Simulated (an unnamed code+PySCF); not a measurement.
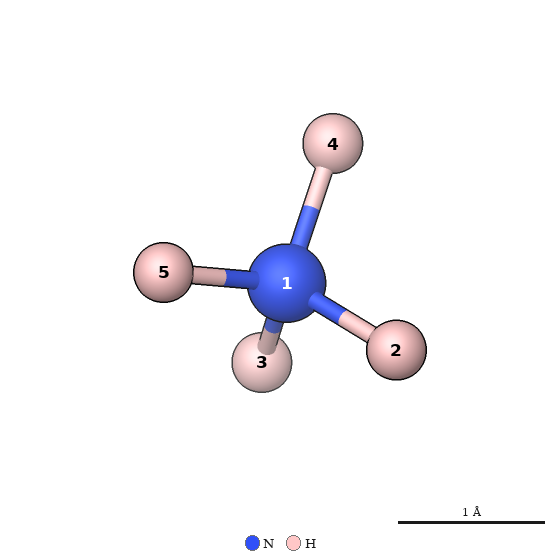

Source: calculation with the unnamed code+PySCF.

Orthographic view. Depth is shown by fading: the farther an atom, the more it takes the colour of the background. State: charge +1, singlet. Geometry: a fixed input geometry, not necessarily a minimum.

Write a MOL file (V2000) with the atoms in numerical order, bonds sorted by atom number with the orders drawn, and coordinates in the frame of the picture: x right, y up, z towards the viewer, origin at the mean position.

```
NH4
                    3D

  5  4  0  0  0  0  0  0  0  0999 V2000
   -0.0100   -0.0100    0.0000 N   0  0  0  0  0  0  0  0  0  0  0  0
    0.7400   -0.4600    0.5600 H   0  0  0  0  0  0  0  0  0  0  0  0
   -0.1800   -0.5500   -0.8500 H   0  0  0  0  0  0  0  0  0  0  0  0
    0.3100    0.9500   -0.2700 H   0  0  0  0  0  0  0  0  0  0  0  0
   -0.8600    0.0700    0.5600 H   0  0  0  0  0  0  0  0  0  0  0  0
  1  2  1  0
  1  3  1  0
  1  4  1  0
  1  5  1  0
M  CHG  1   1   1
M  END
```
